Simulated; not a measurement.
## Offsets and T(E) for GaN/AlN

Wanted: offsets, T(E) and decay with thickness for GaN/AlN. The lead is GaN zinc blende(001) and the layer set into it AlN zinc blende(001), on a common net of side 3.217 Å (+0.0 % and +3.4 % against typed lattice constants near PBE's). Layer spacings come from each crystal relaxed along the normal on that net, and the joins take bond lengths estimated from both crystals. The first steps treat the bulk crystals alone. A measured valence offset exists (0.60 eV, GaN higher) and is compared at the end.

Program: an electronic-structure code. Level of theory: PBE DFT, plane waves, PAW files, in the first sound run; inputs show where later runs differ. Results are calculated unless marked as measured.

### Step 1. Starting point

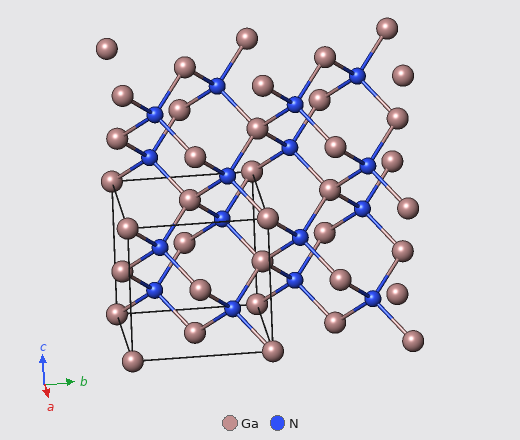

The cell as given, slightly off an axis (gallium pink, nitrogen blue). 1×2×2 cells are drawn. This picture shows the conventional cell, with its axes. Bonds to atoms that aren't drawn are left out. Some periodic images of atoms are drawn too.

As a file:

```cif
data_structure
_symmetry_space_group_name_H-M 'P 1'
_symmetry_Int_Tables_number 1
_cell_length_a 3.2173
_cell_length_b 3.2173
_cell_length_c 4.5500
_cell_angle_alpha 90.000
_cell_angle_beta 90.000
_cell_angle_gamma 90.000
_cell_volume 47.10
loop_
_atom_site_label
_atom_site_type_symbol
_atom_site_fract_x
_atom_site_fract_y
_atom_site_fract_z
_atom_site_occupancy
Ga1 Ga 0.00000 0.00000 0.00000 1
N2 N 0.50000 0.00000 0.25000 1
Ga3 Ga 0.50000 0.50000 0.50000 1
N4 N 0.00000 0.50000 0.75000 1
```

### Step 2. Relaxing along the normal, strain 0, crystal GaN zinc blende(001)

The crystal is held to the common net and relaxed along the normal.

Input file input.yaml:

```yaml
crystal:
  lattice:
    - [3.2173358544, 0.0, 0.0]
    - [0.0, 3.2173358544, 0.0]
    - [0.0, 0.0, 4.55]
  atoms:
    - { symbol: Ga, position: [0.0, 0.0, 0.0] }
    - { symbol: "N", position: [0.5, 0.0, 0.25] }
    - { symbol: Ga, position: [0.5, 0.5, 0.5] }
    - { symbol: "N", position: [0.0, 0.5, 0.75] }
kpoints:
  mp_grid: { grid: [8, 8, 6] }
scf:
  occupations: { method: fixed }
  max_iter: 120
hamiltonian:
  xc: pbe
output: {}
relax:
  f_tol: 0.01
  max_steps: 40
  cell: { fix: [a, b, angles] }
```

Run with:

```sh
$ dft run input.yaml --threads 8 --pin off --max-ram 20480MiB --backend cpu --events-out ev --progress --plain --runs-dir out
```

Numbers of over 12 decimals in the logs are rounded to 6 here.

The program printed:

```text
Engine: dft, aarch64-unknown-linux-gnu
Pseudopotentials: kind: paw
Pseudopotential: Ga, paw, valence charge 13, recommended cutoff 420 eV (normal), Ga.paw
Pseudopotential: N, paw, valence charge 5, recommended cutoff 420 eV (normal), N.paw
Functional definition: PBE
  parameter kappa = 0.804
  parameter beta = 0.066725
  exchange = pbe_x(kappa = kappa, mu = beta*pi^2/3)
  correlation = pbe_c(beta = beta)
Crystal: 4 atoms, lattice volume = 47.098 Å³
Basis set: ecut = 420 eV, 919 PW (Γ), exchange–correlation on 48×48×64 points (8 copies of the dense FFT grid, shifted against one another)
Bands: 22, of which v1, the nominal top of the filled ones, is band 18 counted from 1 (17 counted from 0)
Symmetry: 16 space group operations
Space group: F-43m (ITA 216), of the structure as read, at distance tolerance 3.6e-5 Å
k-points: 60 of 384 (time reversal used)
Non-local potential: Ga, projectors of the file, l = 0: 2, l = 1: 2, l = 2: 3, l = 3: 1
Non-local potential: N, projectors of the file, l = 0: 2, l = 1: 2, l = 2: 1
PAW form: soft (Blöchl's): semilocal exchange-correlation on the pseudo side does not see the compensation charge
PAW one-centre angular grid: Ga, 590 points (default); XC on 64 Gauss nodes
PAW one-centre angular grid: N, 110 points (default); XC on 64 Gauss nodes
Initial density: superposition of atomic densities (neutral atoms: chi_scale 0, normalization atom), corrected by the library's trained network
Initial wavefunctions: pseudopotential atomic-orbital guess
Functional: x = pbe(κ = 0.804, μ = 0.219515), c = pbe(β = 0.066725)
SCF iter   1: F=—  HF=-8335.814822 eV  |F-HF|=—  |Δ(HF+E_count)|=         —  Δρ=6.69e-4  dr2=1.02e-4  ethr=1.77e-3  ⟨swp⟩=4.3  Hψ=4579  notcnv=0  defer=82
preconditioner: auto → none  [insulator: Δε(μ)=1.530 eV  Ē_g=16.314 eV  n_scr=14 (ndim 8)  ℏωp=32.5 eV  f_vac=0.002  ε∞_Penn≈5.0]
SCF iter   2: F=—  HF=-8335.815456 eV  |F-HF|=—  |Δ(HF+E_count)|=   6.34e-4  Δρ=3.67e-4  dr2=2.41e-5  ethr=2.83e-7  ⟨swp⟩=2.9  Hψ=3158  notcnv=0  defer=120
SCF iter   3: F=—  HF=-8335.815568 eV  |F-HF|=—  |Δ(HF+E_count)|=   1.12e-4  Δρ=1.74e-4  dr2=5.35e-6  ethr=6.70e-8  ⟨swp⟩=2.0  Hψ=2293  notcnv=0  defer=48
SCF iter   4: F=—  HF=-8335.815597 eV  |F-HF|=—  |Δ(HF+E_count)|=   2.86e-5  Δρ=5.72e-5  dr2=8.81e-7  ethr=1.49e-8  ⟨swp⟩=2.0  Hψ=2400  notcnv=0  defer=88
iter 5 did not close the SCF: its close was put off for the readings that it lacked (scf_convergence_deferred on its scf_iter line)
SCF iter   5: F=-8335.815598 eV  HF=-8335.815598 eV  |F-HF|=1.49e-8  |Δ(HF+E_count)|=   1.29e-6  Δρ=8.36e-6  dr2=1.61e-8  ethr=2.45e-9  ⟨swp⟩=2.5  Hψ=2338  notcnv=0  defer=100
SCF iter   6: F=-8335.815598 eV  HF=-8335.815598 eV  |F-HF|=1.18e-8  |Δ(HF+E_count)|=   4.76e-8  Δρ=7.02e-6  dr2=1.16e-8  ethr=4.48e-11  ⟨swp⟩=2.0  Hψ=4994  notcnv=0
SCF 1 converged in 6 iterations: F = -8335.815598 eV  dr2 = 1.16e-8
  greatest PAW one-centre occupation: 0.995 electrons in one spin orbital (limit 2), on the Ga atom at site 2 (counted from 0), in its partial waves of l = 2
relax step   1: F+E_penalty+E_count = -8335.81559818 eV  Δ(F+E_penalty+E_count) = +0.000e0 eV  max|allowed force component| = 3.469e-17 eV/Å  Δτ_max = 0.0000 Å  P = -0.171 GPa  Ω = 47.098 Å³  fix = [a, b, alpha, beta, gamma]  reactions: a -0.167, b -0.167 GPa  (6 SCF iters, dr2 threshold 1.00e-7 eV, accepted)
Crystal: 4 atoms, lattice volume = 47.077 Å³
Initial density: handed on by an earlier stage of this run
Initial wavefunctions: those handed on with the density
iter 1 solved again at ethr=1.21e-8 eV; its pass at ethr=3.10e-3 eV (dr2=4.34e-6 eV) is discarded
SCF iter   1: F=—  HF=-8335.815639 eV  |F-HF|=—  |Δ(HF+E_count)|=         —  Δρ=9.59e-5  dr2=4.56e-6  ethr=1.21e-8  ⟨swp⟩=2.1  Hψ=5910  notcnv=0
automatic band count: iteration 1 solves 21 bands in place of 22: the levels show a gap, and the empty bands left out lie too high to hold charge; the band table lists the bands solved (type scf.n_extra_bands for more)
preconditioner: auto → none  [insulator: Δε(μ)=1.537 eV  Ē_g=15.813 eV  n_scr=14 (ndim 8)  ℏωp=32.5 eV  f_vac=0.002  ε∞_Penn≈5.2]
SCF iter   2: F=—  HF=-8335.815681 eV  |F-HF|=—  |Δ(HF+E_count)|=   4.21e-5  Δρ=5.03e-5  dr2=9.43e-7  ethr=1.21e-8  ⟨swp⟩=2.0  Hψ=2337  notcnv=0
SCF iter   3: F=-8335.815681 eV  HF=-8335.815681 eV  |F-HF|=1.03e-8  |Δ(HF+E_count)|=   2.23e-7  Δρ=1.40e-5  dr2=6.13e-8  ethr=2.19e-10  ⟨swp⟩=3.0  Hψ=5296  notcnv=0
SCF 2 converged in 3 iterations: F = -8335.815681 eV  dr2 = 6.13e-8
relax step   2: F+E_penalty+E_count = -8335.81568066 eV  Δ(F+E_penalty+E_count) = -8.248e-5 eV  max|allowed force component| = 8.327e-17 eV/Å  Δτ_max = 0.0000 Å  P = -0.090 GPa  Ω = 47.077 Å³  energy of the carried Pulay correction = +6.659e-5 eV  fix = [a, b, alpha, beta, gamma]  reactions: a -0.106, b -0.106 GPa  (3 SCF iters, dr2 threshold 7.89e-8 eV, accepted)
Crystal: 4 atoms, lattice volume = 47.066 Å³
iter 1 solved again at ethr=3.55e-9 eV; its pass at ethr=3.10e-3 eV (dr2=1.28e-6 eV) is discarded
SCF iter   1: F=—  HF=-8335.815672 eV  |F-HF|=—  |Δ(HF+E_count)|=         —  Δρ=5.18e-5  dr2=1.34e-6  ethr=3.55e-9  ⟨swp⟩=2.1  Hψ=5890  notcnv=0
automatic band count: iteration 1 solves 21 bands in place of 22: the levels show a gap, and the empty bands left out lie too high to hold charge; the band table lists the bands solved (type scf.n_extra_bands for more)
preconditioner: auto → none  [insulator: Δε(μ)=1.537 eV  Ē_g=15.814 eV  n_scr=14 (ndim 8)  ℏωp=32.5 eV  f_vac=0.002  ε∞_Penn≈5.2]
SCF iter   2: F=—  HF=-8335.815715 eV  |F-HF|=—  |Δ(HF+E_count)|=   4.29e-5  Δρ=2.97e-5  dr2=2.92e-7  ethr=3.55e-9  ⟨swp⟩=2.0  Hψ=2336  notcnv=0
SCF iter   3: F=—  HF=-8335.815715 eV  |F-HF|=—  |Δ(HF+E_count)|=   4.58e-8  Δρ=1.09e-5  dr2=3.69e-8  ethr=8.10e-10  ⟨swp⟩=2.0  Hψ=1639  notcnv=0
SCF iter   4: F=-8335.815715 eV  HF=-8335.815715 eV  |F-HF|=2.34e-9  |Δ(HF+E_count)|=   1.37e-8  Δρ=2.97e-6  dr2=2.63e-9  ethr=2.32e-11  ⟨swp⟩=4.0  Hψ=4735  notcnv=0
SCF 3 converged in 4 iterations: F = -8335.815715 eV  dr2 = 2.63e-9
relax step   3: F+E_penalty+E_count = -8335.81571473 eV  Δ(F+E_penalty+E_count) = -3.407e-5 eV  max|allowed force component| = 2.064e-16 eV/Å  Δτ_max = 0.0000 Å  P = -0.051 GPa  Ω = 47.066 Å³  energy of the carried Pulay correction = +9.876e-5 eV  fix = [a, b, alpha, beta, gamma]  reactions: a -0.076, b -0.076 GPa  (4 SCF iters, dr2 threshold 8.37e-9 eV, accepted)
Initial wavefunctions: pseudopotential atomic-orbital guess (no wavefunctions were taken with the density)
iter 1 solved again at ethr=2.18e-8 eV; its pass at ethr=3.10e-3 eV (dr2=7.86e-6 eV) is discarded
SCF iter   1: F=—  HF=-8335.815597 eV  |F-HF|=—  |Δ(HF+E_count)|=         —  Δρ=4.61e-6  dr2=3.34e-9  ethr=2.18e-8  ⟨swp⟩=3.1  Hψ=8564  notcnv=0  defer=117
preconditioner: auto → none  [insulator: Δε(μ)=1.537 eV  Ē_g=16.324 eV  n_scr=14 (ndim 8)  ℏωp=32.5 eV  f_vac=0.002  ε∞_Penn≈5.0]
SCF iter   2: F=—  HF=-8335.815637 eV  |F-HF|=—  |Δ(HF+E_count)|=   4.04e-5  Δρ=2.88e-6  dr2=2.05e-9  ethr=9.29e-12  ⟨swp⟩=2.0  Hψ=2405  notcnv=0  defer=44
SCF iter   3: F=—  HF=-8335.815637 eV  |F-HF|=—  |Δ(HF+E_count)|=  6.38e-10  Δρ=1.54e-6  dr2=3.09e-10  ethr=5.69e-12  ⟨swp⟩=2.0  Hψ=2192  notcnv=0  defer=44
SCF iter   4: F=—  HF=-8335.815637 eV  |F-HF|=—  |Δ(HF+E_count)|=  4.49e-10  Δρ=5.82e-7  dr2=5.84e-11  ethr=1.00e-12  ⟨swp⟩=2.0  Hψ=1704  notcnv=0  defer=44
SCF iter   5: F=-8335.815637 eV  HF=-8335.815637 eV  |F-HF|=1.82e-12  |Δ(HF+E_count)|=  8.55e-11  Δρ=1.49e-7  dr2=3.44e-12  ethr=1.00e-12  ⟨swp⟩=4.0  Hψ=4775  notcnv=0
SCF 4 converged in 5 iterations: F = -8335.815637 eV  dr2 = 3.44e-12
relax step   4: F+E_penalty+E_count = -8335.81563712 eV  Δ(F+E_penalty+E_count) = +7.762e-5 eV  max|allowed force component| = 2.168e-16 eV/Å  Δτ_max = 0.0000 Å  P = -0.054 GPa  Ω = 47.066 Å³  fix = [a, b, alpha, beta, gamma]  reactions: a -0.078, b -0.078 GPa  stress off target by 5.19e-3 GPa on what of the cell is left free  SCF on the basis re-selected at this cell (its energy is not comparable with the rows above)  (5 SCF iters)
basis re-selected at this cell: Δ(F+E_penalty+E_count) = +7.762e-5 eV, ΔP = -0.003 GPa vs the last step (what re-selecting the basis moved, of the pressure what is left beyond the Pulay correction that the steps carried, after the strain that the cell walked since its last selection, with what the two solves' SCF thresholds leave and, on support functions, any second-order correction that the steps lacked; it is no m [...]
SCF converged after 5 iterations
Free energy (F): -8335.815637 eV
Harris-Foulkes:  -8335.815637 eV  (|F-HF|=1.82e-12)
Internal energy: -8335.815637 eV  (E = F + TS)
E sigma→0 (E₀):  -8335.815637 eV
Fermi energy:    9.235664 eV
--- Per-component energies (eV) ---
  E_band       = -24.679014
  E_kinetic    = 491.976764
  E_local      = -3943.398309  (includes V_loc(G=0)·N_el)
  E_nonlocal   = 948.462625
  E_hartree    = 1810.168012
  E_xc         = -256.802062
  E_vxc        = -267.210220  (∫ρ·V_xc dr)
  E_paw        = -4240.642440  (= ΣΔE_a)
  E_vpaw       = -874.845941  (= ΣTr[D̂ρ^β])
  E_aug_tail   = 0.000063  (compensation charges beyond the density's cutoff)
  E_ewald      = -3145.580290
  E_smearing   = -0.000000  (= −TS)
  E_closure    = 0.000000  (closes the sum)
  Σ components = -8335.815637   (vs F -8335.815637, Δ=0.00e0)
--- Forces (eV/Å), atoms counted from 1 ---
  atom   1  Ga    -0.00000000     0.00000000     0.00000000
  atom   2  N      0.00000000    -0.00000000     0.00000000
  atom   3  Ga    -0.00000000     0.00000000    -0.00000000
  atom   4  N      0.00000000    -0.00000000     0.00000000
  max |Σ_I F_I| component: 2.78e-17 eV/Å
--- Stress (GPa, compression-positive) ---
       -0.077782       0.000000       0.000000
        0.000000      -0.077782       0.000000
        0.000000       0.000000      -0.005191
  P = ⅓ Tr σ = -0.0536 GPa (-0.536 kbar)
--- Relaxed structure (3 steps of the walk, 3 accepted, 1 SCFs on fresh bases) ---
  F+E_penalty+E_count = -8335.81563712 eV   max|allowed force component| = 2.168e-16 eV/Å   (the final SCF, on the basis selected at the relaxed cell)
  cell:  # Å, volume = 47.0661 Å³
    - [3.2173358544, 0.0, 0]
    - [0.0, 3.2173358544, 0]
    - [0, 0, 4.546904]
  atoms:
    - { symbol: Ga, position: [0, 0, 0] }
    - { symbol: N, position: [0.500000, 0, 0.250000] }
    - { symbol: Ga, position: [0.500000, 0.500000, 0.500000] }
    - { symbol: N, position: [0, 0.500000, 0.750000] }
```

It took 2.2 s on 8 threads of Arm Neoverse V2, shared host; peak memory 0.45 GiB.

Little changed from the start: no atom moved by 0.005 Å and no cell edge by 0.1 %.

This step gave:

* free energy: -8335.8156 eV
* Fermi energy: 9.236 eV
* pressure: -0.05358 GPa

### Step 3. Band edges, strain 0, crystal GaN zinc blende(001)

The band edges of this cell are searched, off the mesh as well.

Changes to input.yaml since step 2:

```diff
@@ -4,3 +4,3 @@
     - [0.0, 3.2173358544, 0.0]
-    - [0.0, 0.0, 4.55]
+    - [0.0, 0.0, 4.5469038784]
   atoms:
@@ -12,2 +12,3 @@
   mp_grid: { grid: [8, 8, 6] }
+  band_path: { path: [VBM, CBM], npoints: 24 }
 scf:
@@ -17,6 +18,7 @@
   xc: pbe
-output: {}
-relax:
-  f_tol: 0.01
-  max_steps: 40
-  cell: { fix: [a, b, angles] }
+output:
+  eigenvalues: true
+checkpoint:
+  write: GaN.run
+  compress: false
+  write_wavefunctions: false
```

The program printed:

```text
[...]
Crystal: 4 atoms, lattice volume = 47.066 Å³
Basis set: ecut = 420 eV, 919 PW (Γ)
Bands: 22, of which v1, the nominal top of the filled ones, is band 18 counted from 1 (17 counted from 0)
Symmetry: 16 space group operations
[...]
k-points: 60 of 384 (time reversal used)
[...]
SCF iter   1: F=—  HF=-8335.814897 eV  |F-HF|=—  |Δ(HF+E_count)|=         —  Δρ=6.68e-4  dr2=1.01e-4  ethr=1.77e-3  ⟨swp⟩=4.3  Hψ=4597  notcnv=0  defer=80
[...]
SCF iter   6: F=-8335.815632 eV  HF=-8335.815632 eV  |F-HF|=1.09e-8  |Δ(HF+E_count)|=   4.43e-8  Δρ=6.93e-6  dr2=1.11e-8  ethr=4.52e-11  ⟨swp⟩=3.2  Hψ=5351  notcnv=0
SCF 1 converged in 6 iterations: F = -8335.815632 eV  dr2 = 1.11e-8
[...]
NSCF: frozen V_eff on 40 k-points
[...]
SCF converged after 6 iterations
Free energy (F): -8335.815632 eV
[...]
Internal energy: -8335.815632 eV  (E = F + TS)
E sigma→0 (E₀):  -8335.815632 eV
Fermi energy:    9.235610 eV
[...]
--- Band table (eV; the first three rows and the last of 60) ---
  k-point 0: bands = [... 14 lower, 6.6243, 9.2326, 9.2326, 9.2356, 10.7724, 12.5772, 15.7258, 19.3688]
  k-point 1: bands = [... 14 lower, 6.7715, 8.3666, 9.0168, 9.0168, 11.6702, 12.8278, 15.8114, 18.7615]
  k-point 2: bands = [... 14 lower, 7.1878, 7.1878, 8.4692, 8.4692, 12.9319, 13.4327, 16.0066, 17.5279]
  k-point 59: bands = [... 14 lower, 5.6619, 5.6619, 5.7312, 5.7312, 15.4005, 15.4005, 17.3408, 17.3408]
```

The job ended after 1.8 s (8 threads; peak memory 0.44 GiB; 12 s of CPU time).

Numbers from this step:

```
gap on the k-mesh   : 1.537 eV
gap on path         : 1.537 eV, by band count; negative where bands overlap
edge places on path : 0, 0 1/A along the path
```

Levels at VBM (eV): -6.01, -2.61, -2.61, 0.00, 0.00, 0.00, 1.54, 3.34, 6.49.

The searched edges give 1.54 eV, as on the mesh.

[end of part 1 of 6]

[Logs are printed without paths, hosts, clocks, repeated set-up lines and the standing remarks that a program may print on its own settings, such as how far it seeks lower states.]

[Hosts, paths, dates, database ids (printed as entryN), source tags and the programs' standing remarks are cut or masked in the printed files.]
